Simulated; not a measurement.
# Structure: 2H-WS₂ 3 layers, 3R (AB)

2H-WS₂ 3 layers, 3R (AB); a = 3.158 Å in the plane. This is the relaxed structure, by PBE with D3(BJ) dispersion.

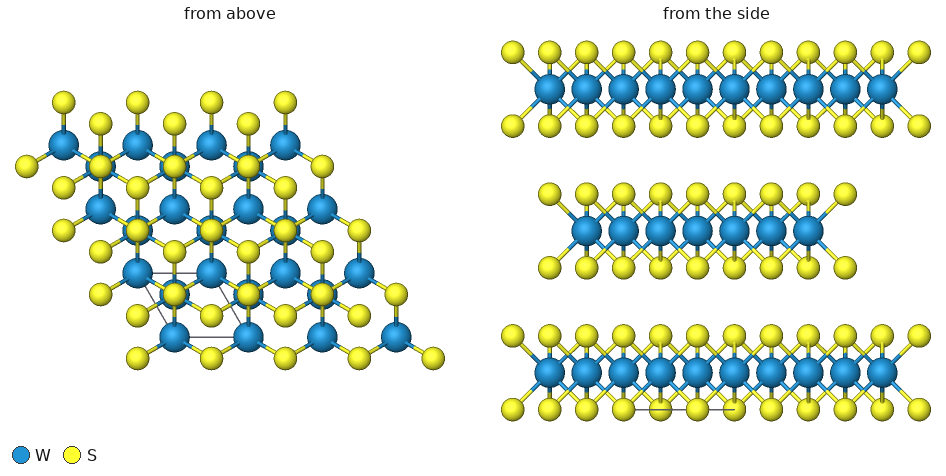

Three layers lie on one another. The gap between them, from the highest nuclei of one to the lowest of the next, measures 2.91 Å, and no bonds cross it. The closest atoms on its two sides are 3.43 Å apart. Each W has six S neighbours, 2.41 Å away, at the corners of a trigonal prism. Seen from above, the lower neighbours of W hide right under the upper ones, as in any trigonal prism that stands upright.

The run (cell relaxation, PBE-D3(BJ), WS2, 9 atoms, k-mesh 12×12×1, cutoff 420 eV) took 2.4 min on 4 threads of Arm Neoverse V1, shared host.
